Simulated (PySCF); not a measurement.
# Spin–spin coupling calculation of C4H2NO3 (charge −1)

- system: C4H2NO3, charge −1
- method: wB97X-D/6-31++G** indirect spin-spin coupling, non-relativistic, gas phase (PySCF 2.14.0)

The geometry comes from this level: GFN2-xTB. Figures and captions count atoms from 1; the log counts them from 0 in places.

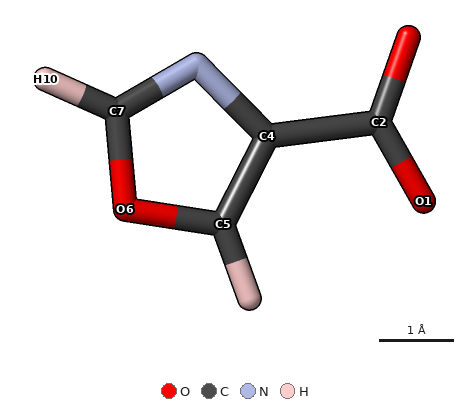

*The input geometry (stick view, seen at a tilt; atoms are numbered from 1 in the order of the input).*

Input:
```
{"job": {"kind": "j", "xc": "wB97X-D", "basis": "6-31++G**"}, "charge": -1, "multiplicity": 1}
O      2.481416    -0.727303     0.256214
C      1.893273     0.300156    -0.113616
O      2.343119     1.377251    -0.502853
C      0.339809     0.149680    -0.056884
C     -0.321568    -0.968360     0.349593
O     -1.666315    -0.748381     0.271855
C     -1.745009     0.514419    -0.186074
N     -0.613992     1.088037    -0.395781
H      0.017406    -1.922125     0.694640
H     -2.719258     0.941280    -0.339622
```

The first line tells a small driver script what to run in PySCF; the rest is the geometry in Å.

Run as:
```bash
OMP_NUM_THREADS=1 python <driver script> task.json out
```

Log:
```
coarse grid: 9904 points
cycle   1  E = -433.7329975191  dE =  1.964e+00  |g| = 1.183e+00  |ddm| = 4.269e+00
cycle   2  E = -433.6075516137  dE =  1.254e-01  |g| = 1.529e+00  |ddm| = 7.296e+00
cycle   3  E = -434.0326627719  dE = -4.251e-01  |g| = 8.018e-02  |ddm| = 5.031e+00
cycle   4  E = -434.0337304184  dE = -1.068e-03  |g| = 6.052e-02  |ddm| = 4.359e-01
cycle   5  E = -434.0345491011  dE = -8.187e-04  |g| = 1.623e-02  |ddm| = 1.771e-01
cycle   6  E = -434.0346096980  dE = -6.060e-05  |g| = 8.754e-03  |ddm| = 4.383e-02
cycle   7  E = -434.0346275454  dE = -1.785e-05  |g| = 1.873e-03  |ddm| = 3.268e-02
cycle   8  E = -434.0346292549  dE = -1.710e-06  |g| = 9.867e-04  |ddm| = 1.147e-02
final grid: 100192 points
cycle   9  E = -433.9631158197  dE = -1.054e-04  |g| = 4.689e-03  |ddm| = 2.879e-01
cycle  10  E = -433.9631174183  dE = -1.599e-06  |g| = 4.947e-03  |ddm| = 5.008e-02
cycle  11  E = -433.9631223532  dE = -4.935e-06  |g| = 9.816e-04  |ddm| = 7.304e-03
cycle  12  E = -433.9631225712  dE = -2.180e-07  |g| = 4.985e-04  |ddm| = 5.478e-03
cycle  13  E = -433.9631226367  dE = -6.549e-08  |g| = 1.156e-04  |ddm| = 2.910e-03
cycle  14  E = -433.9631226407  dE = -4.033e-09  |g| = 4.119e-05  |ddm| = 4.405e-04
cycle  15  E = -433.9631226416  dE = -8.779e-10  |g| = 2.409e-05  |ddm| = 3.907e-04
```

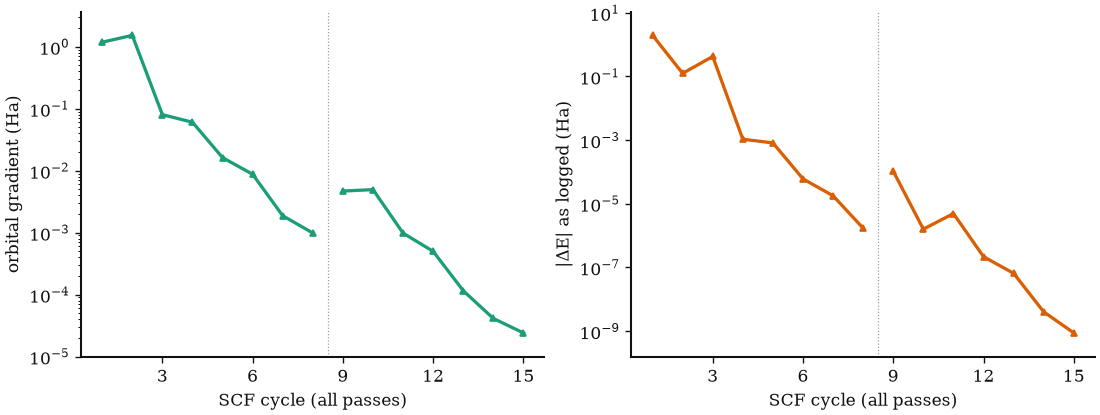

*Convergence of the self-consistent field: orbital gradient and size of the energy change against the SCF cycle. The dotted line marks the change from a coarse to the final integration grid.*

The first 8 cycles use a coarse grid, the final grid takes over at cycle 9, and the field converges after 15 cycles in all.

```
converged SCF energy = -433.9631226416

Indirect spin-spin couplings (Hz)
  i      j    bonds     total        FC       PSO       DSO        SD
  0 O    1 C    1      6.666    -2.094     8.905    -0.146         -
  0 O    3 C    2    -11.868   -11.574    -0.276    -0.018         -
  0 O    4 C    3     -0.122    -0.237     0.141    -0.026         -
  0 O    6 C    4     -0.318    -0.255    -0.107     0.045         -
  0 O    7 N    3      0.943     0.505     0.316    -0.018     0.140
  0 O    8 H    4     -0.265    -0.182     0.050    -0.133         -
  0 O    9 H    5     -0.223    -0.256    -0.154     0.187         -
  1 C    2 O    1      6.448    -2.594     9.184    -0.142         -
  1 C    3 C    1     73.942    74.371    -0.834     0.405         -
  1 C    4 C    2      5.013     4.972    -0.018     0.059         -
  1 C    5 O    3      0.058     0.073    -0.044     0.029         -
  1 C    6 C    3      4.955     4.934     0.077    -0.055         -
  1 C    7 N    2     -3.628    -3.618     0.038    -0.021    -0.027
  1 C    8 H    3      0.235     0.293    -0.087     0.029         -
  1 C    9 H    4     -0.163    -0.063     0.203    -0.303         -
  2 O    3 C    2     -9.686    -9.016    -0.661    -0.010         -
  2 O    4 C    3     -1.581    -1.051    -0.575     0.045         -
  2 O    7 N    3      0.007    -0.048    -0.008     0.007     0.056
  2 O    8 H    4      0.252     0.148    -0.098     0.201         -
  3 C    4 C    1     82.756    89.842    -7.409     0.323         -
  3 C    5 O    2     -0.407    -1.609     1.201     0.002         -
  3 C    6 C    2     -4.414    -4.531     0.101     0.017         -
  3 C    7 N    1     -5.026    -7.783     3.216    -0.125    -0.334
  3 C    8 H    2      6.020     7.377    -1.018    -0.339         -
  3 C    9 H    3      5.782     6.200     0.216    -0.634         -
  4 C    5 O    1     10.081     5.157     5.075    -0.151         -
  4 C    6 C    2      5.922     6.245    -0.322    -0.001         -
  4 C    7 N    2      2.035     1.389     0.161     0.003     0.483
  4 C    8 H    1    198.735   198.119    -0.520     1.136         -
  4 C    9 H    3      1.244     1.716     0.239    -0.712         -
  5 O    6 C    1     15.910     9.640     6.425    -0.156         -
  5 O    7 N    2     -2.179     0.240    -2.551    -0.014     0.145
  5 O    8 H    2    -16.911   -17.743     0.678     0.155         -
  5 O    9 H    2    -19.359   -20.426     0.887     0.180         -
  6 C    7 N    1    -11.094   -14.994     5.199    -0.105    -1.193
  6 C    8 H    3      5.964     6.285     0.371    -0.691         -
  6 C    9 H    1    210.945   210.035    -0.276     1.186         -
  7 N    8 H    3     -0.562    -0.833    -0.024     0.257     0.037
  7 N    9 H    2     -9.277   -10.027     0.601     0.203    -0.054
  8 H    9 H    4      0.619     1.464     1.645    -2.490         -
```

Results in brief:

| quantity | value |
| --- | --- |
| outcome | converged |
| total energy | −433.963123 hartree |
| HOMO | −3.77 eV |
| LUMO | 3.57 eV |
| hardware | 1 CPU thread, shared host |
| wall time | 22 s |
| peak memory | 0.79 GiB |

Remarks:

Settings chosen away from the usual ones: wB97X-D/6-31++G**.

Hardware: one thread of Arm Neoverse V1. The machine was shared with other jobs.
